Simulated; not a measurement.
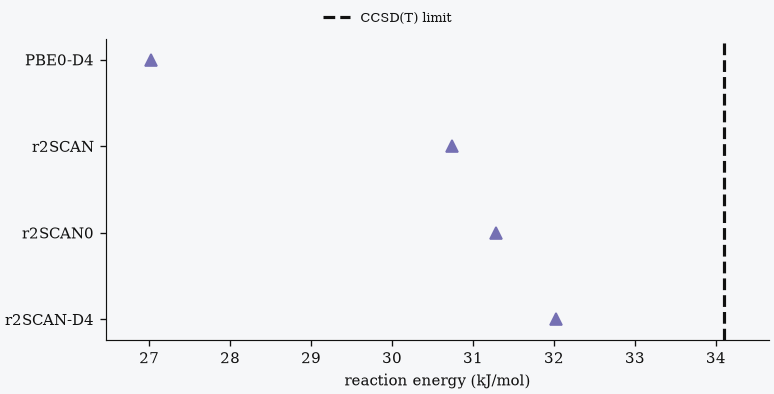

Electronic reaction energy of SiSbNH₅OF (N[SiH](F)[O][SbH2]) + HBr (Br) → SiNH₃BrF (N[SiH](F)Br) + SbH₃O ([OH][SbH2]) (SMILES in brackets) at several levels (functionals in def2-TZVPP unless a basis is named), isolated molecules at PBE0-D4 triple-zeta geometries, minima by their frequencies, no zero-point or thermal terms. The line is frozen-core CCSD(T) at the basis limit (MP2 extrapolated from triple and quadruple zeta, plus CCSD(T) less MP2 in a smaller set). No dispersion term is added to r2SCAN and r2SCAN0. Core potentials past Kr. The limit lies 6.3 kJ/mol from CCSD(T)/def2-TZVPP, so the line itself is uncertain by a part of that.

> Which level comes closest to the line (CCSD(T) limit), and which misses most?

Closest r2SCAN-D4 (32.0 kJ/mol), against 34.1 kJ/mol; farthest PBE0-D4 (27.0 kJ/mol).

> What range do the values span, the line included?

From 27.0 kJ/mol (PBE0-D4) to 34.1 kJ/mol (CCSD(T) limit).

Known limits of this run: no scalar relativity up to krypton; outer-core shells are correlated without core-valence functions, which makes the correlated values less sure; spin-orbit coupling is left out, and with Sb it can shift these values; one conformer of each flexible molecule.
